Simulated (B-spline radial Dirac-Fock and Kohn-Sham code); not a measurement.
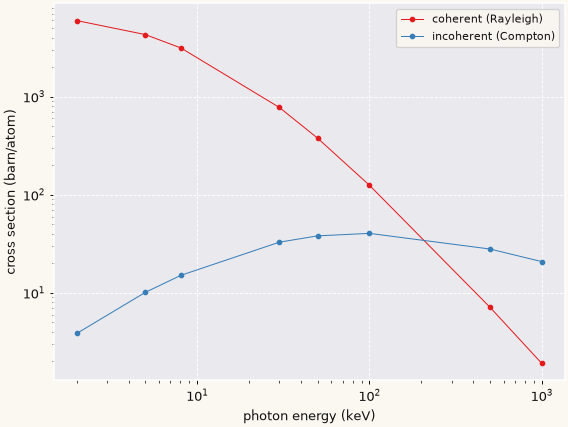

Figure. Coherent and incoherent photon scattering cross sections against photon energy, computed at the marked points and joined by straight lines. Species: the fermium atom in the configuration [Rn] 5f14, which is not the ground configuration. The calculation used Thomson × f² and Klein–Nishina × S on Dirac–Fock densities, without anomalous dispersion (a radial B-spline solver).

What can be read from it?

Coherent scattering falls from 5950 b at 2.00 keV to 1.91 b at 1.00 MeV. Incoherent scattering is largest at 100 keV among the points computed (40.4 b), and it overtakes the coherent part between 100 keV and 500 keV.
